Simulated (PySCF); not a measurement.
**Two runs on C₄H₇NSi**

System: C₄H₇NSi.
Method of run A: TDDFT HF/def2-SVPD, vertical, gas phase, core orbitals frozen in the response (PySCF 2.14.0).

The geometry comes from this level: PBE0-D3(BJ)/def2-SVP. Text and figures count atoms from 1; the logs count them from 0 in places.

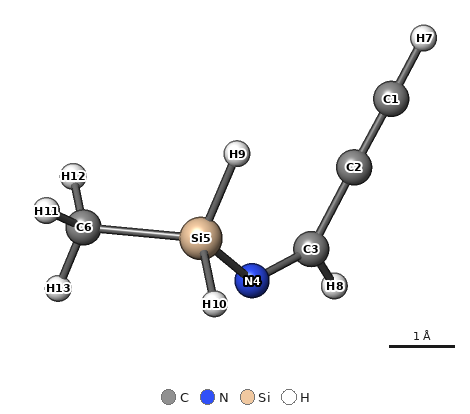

Figure 1. The input geometry (ball-and-stick view, seen at a tilt; atoms are numbered from 1 in the order of the input).

## Input, run A
```
{"job": {"kind": "uv", "xc": "HF", "basis": "def2-SVPD", "ip": true}, "charge": 0, "multiplicity": 1}
C      2.524979     1.420634     0.412887
C      1.899922     0.425976     0.108626
C      1.184430    -0.765249    -0.276516
N      0.015397    -1.099167     0.082386
Si    -1.136663    -0.267472     1.119413
C     -2.656905     0.083960     0.086789
H      3.066632     2.306111     0.692621
H      1.751154    -1.428221    -0.959232
H     -0.612113     0.999824     1.726159
H     -1.452823    -1.226636     2.219274
H     -3.473337     0.466419     0.718866
H     -2.438706     0.836994    -0.685719
H     -3.001093    -0.834293    -0.411899
```

The first line tells a small driver script what to run in PySCF; the rest is the geometry in Å.

Launched with:
```bash
OMP_NUM_THREADS=1 python <driver script> task.json out
```

Hardware: 1 CPU thread, shared host.

## Output (run A)
```
final grid: 105360 points
cycle   1  E = -498.5270493460  dE =  8.061e-01  |g| = 5.187e-01  |ddm| = 5.621e+00
cycle   2  E = -498.6045320466  dE = -7.748e-02  |g| = 2.799e-01  |ddm| = 1.870e+00
cycle   3  E = -498.6218957719  dE = -1.736e-02  |g| = 9.346e-02  |ddm| = 7.535e-01
cycle   4  E = -498.6248296461  dE = -2.934e-03  |g| = 2.451e-02  |ddm| = 3.217e-01
cycle   5  E = -498.6250556472  dE = -2.260e-04  |g| = 8.727e-03  |ddm| = 9.978e-02
cycle   6  E = -498.6250977418  dE = -4.209e-05  |g| = 4.274e-03  |ddm| = 3.412e-02
cycle   7  E = -498.6251126659  dE = -1.492e-05  |g| = 2.103e-03  |ddm| = 1.792e-02
cycle   8  E = -498.6251162340  dE = -3.568e-06  |g| = 6.851e-04  |ddm| = 1.017e-02
cycle   9  E = -498.6251168358  dE = -6.017e-07  |g| = 2.923e-04  |ddm| = 2.934e-03
cycle  10  E = -498.6251169838  dE = -1.480e-07  |g| = 1.324e-04  |ddm| = 1.281e-03
cycle  11  E = -498.6251170180  dE = -3.420e-08  |g| = 4.977e-05  |ddm| = 5.880e-04
cycle  12  E = -498.6251170226  dE = -4.595e-09  |g| = 1.866e-05  |ddm| = 2.495e-04
cycle  13  E = -498.6251170228  dE = -2.610e-10  |g| = 6.807e-06  |ddm| = 9.284e-05
converged SCF energy = -498.6251170228

Static polarisability (au): isotropic 78.630, principal 60.543 70.845 104.501

Singlet excitations
state   eV       nm        f      main configurations
  1   4.3254    286.6   0.00128   H-1->L 0.75
  2   5.2214    237.5   0.00001   H-2->L 0.69
  3   5.7390    216.0   0.15995   H->L 0.62
  4   6.3079    196.6   0.00012   H->L+5 0.19, H->L+8 0.14, H->L+3 0.11
  5   7.7309    160.4   0.59767   H->L 0.21, H-5->L 0.20, H-3->L 0.09
  6   8.3676    148.2   0.04038   H->L+1 0.75
  7   8.4748    146.3   0.01122   H-1->L+3 0.39, H-1->L+1 0.34, H-1->L+5 0.14
  8   8.7345    141.9   0.11304   H-2->L+1 0.75, H-2->L+2 0.10
  9   9.0677    136.7   0.02522   H-4->L 0.35
 10   9.2384    134.2   0.01822   H-1->L+2 0.20, H-1->L+1 0.09

Triplet excitations (Tamm-Dancoff, eV): 3.3158 3.6646 4.7893 4.9187
Vertical ionisation energy (delta-SCF) = 7.9384 eV
```

Run B used a changed input.

## The two runs side by side

| quantity | run A | run B |
| --- | --- | --- |
| outcome | converged | converged |
| total energy (hartree) | −498.625117 | −500.490150 |
| HOMO (eV) | −10.59 | −9.21 |
| LUMO (eV) | 2.00 | −0.04 |
| dipole moment (D) | 1.80 | 1.63 |
| lowest excitation (eV) | 4.33 | 3.75 |
| SCF iterations | 13 | 15 |
| strongest computed line (eV) | 7.73 | 8.03 |
| basis functions | 180 | 180 |
| wall time (shared host) | 30 s | 2 min |

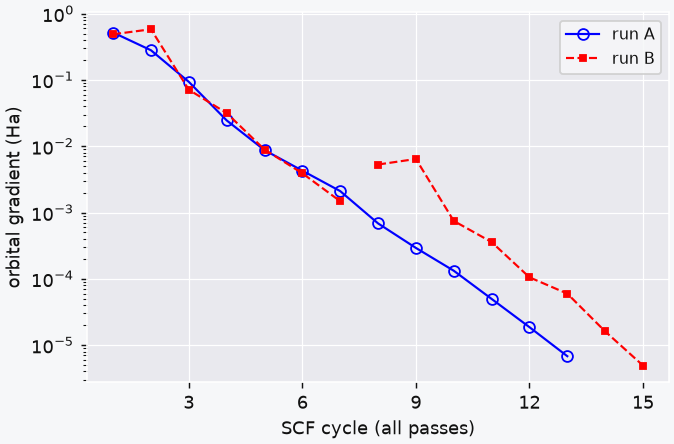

Figure 2. Convergence of the two runs: orbital gradient against the SCF cycle. A break in a curve parts two SCF passes (coarse and final grid). Run A takes 13 cycles in all, and run B takes 15.

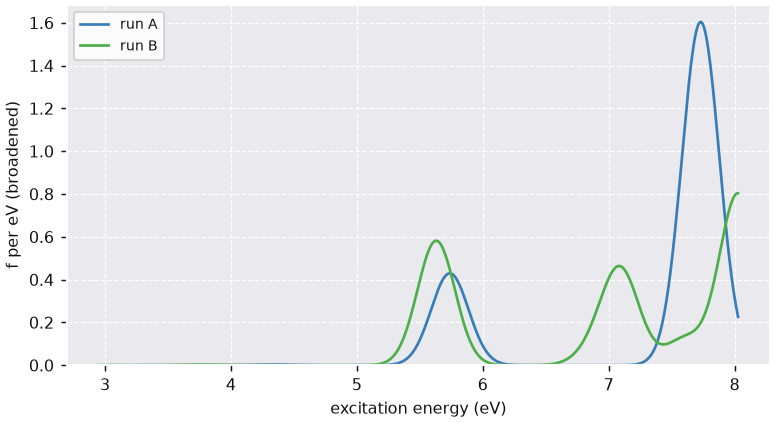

Figure 3. Absorption of the two runs from their computed states, each broadened by a Gaussian of 0.35 eV full width; the range ends where the shorter list of states ends.

Which change of the input explains these differences?

The change (lines with − go, lines with + come):
```diff
-"xc": "HF"
+"xc": "wB97X-D"
```

The total energies belong to different methods, so their difference says nothing on which is more stable or more accurate. The HOMO goes from −10.59 to −9.21 eV. The LUMO goes from 2.00 to −0.04 eV. The dipole moment goes from 1.80 to 1.63 D. The lowest excitation goes from 4.33 to 3.75 eV. The strongest computed line goes from 7.73 to 8.03 eV (the strongest in each run, whichever transition that is). The method changes from HF to wB97X-D. The SCF takes 15 iterations against 13.

## Output (run B)
```
coarse grid: 11376 points
cycle   1  E = -500.3545491880  dE =  5.641e-01  |g| = 4.878e-01  |ddm| = 6.709e+00
cycle   2  E = -500.3450070622  dE =  9.542e-03  |g| = 5.803e-01  |ddm| = 2.206e+00
cycle   3  E = -500.4165457745  dE = -7.154e-02  |g| = 7.111e-02  |ddm| = 9.854e-01
cycle   4  E = -500.4178112046  dE = -1.265e-03  |g| = 3.159e-02  |ddm| = 2.178e-01
cycle   5  E = -500.4180728299  dE = -2.616e-04  |g| = 8.899e-03  |ddm| = 1.050e-01
cycle   6  E = -500.4180928695  dE = -2.004e-05  |g| = 3.905e-03  |ddm| = 2.352e-02
cycle   7  E = -500.4180978926  dE = -5.023e-06  |g| = 1.480e-03  |ddm| = 1.208e-02
final grid: 105360 points
cycle   8  E = -500.4901425888  dE = -8.898e-05  |g| = 5.292e-03  |ddm| = 1.555e-01
cycle   9  E = -500.4901407510  dE =  1.838e-06  |g| = 6.419e-03  |ddm| = 1.755e-02
cycle  10  E = -500.4901496401  dE = -8.889e-06  |g| = 7.466e-04  |ddm| = 1.060e-02
cycle  11  E = -500.4901497793  dE = -1.393e-07  |g| = 3.581e-04  |ddm| = 1.994e-03
cycle  12  E = -500.4901498186  dE = -3.925e-08  |g| = 1.053e-04  |ddm| = 9.917e-04
cycle  13  E = -500.4901498230  dE = -4.445e-09  |g| = 5.977e-05  |ddm| = 3.752e-04
cycle  14  E = -500.4901498250  dE = -1.917e-09  |g| = 1.611e-05  |ddm| = 1.905e-04
cycle  15  E = -500.4901498254  dE = -4.222e-10  |g| = 4.923e-06  |ddm| = 1.061e-04
converged SCF energy = -500.4901498254

Static polarisability (au): isotropic 83.146, principal 63.764 75.470 110.204

Singlet excitations
state   eV       nm        f      main configurations
  1   3.7491    330.7   0.00122   H->L 0.96
  2   5.0897    243.6   0.00001   H-2->L 0.94
  3   5.6309    220.2   0.21674   H-1->L 0.80
  4   6.6604    186.2   0.00006   H-1->L+1 0.58, H-1->L+2 0.14, H-1->L+3 0.08
  5   6.8551    180.9   0.01147   H->L+1 0.87
  6   6.9442    178.5   0.01568   H-3->L 0.52, H-4->L 0.39
  7   7.0966    174.7   0.15959   H-4->L 0.46, H-3->L 0.30, H-1->L 0.09
  8   7.5984    163.2   0.04324   H->L+2 0.63, H->L+3 0.12, H->L+7 0.10
  9   7.7458    160.1   0.00425   H->L+3 0.54, H->L+4 0.11, H->L+5 0.10
 10   8.0278    154.4   0.29797   H->L+5 0.32, H-2->L+1 0.10

Triplet excitations (Tamm-Dancoff, eV): 3.2043 3.8228 4.8119 5.5737
Vertical ionisation energy (delta-SCF) = 9.2188 eV
Vertical electron affinity (delta-SCF) = -0.0767 eV
```

Hardware for the timed runs behind this: one thread of Arm Neoverse V2. The machines were shared with other jobs.
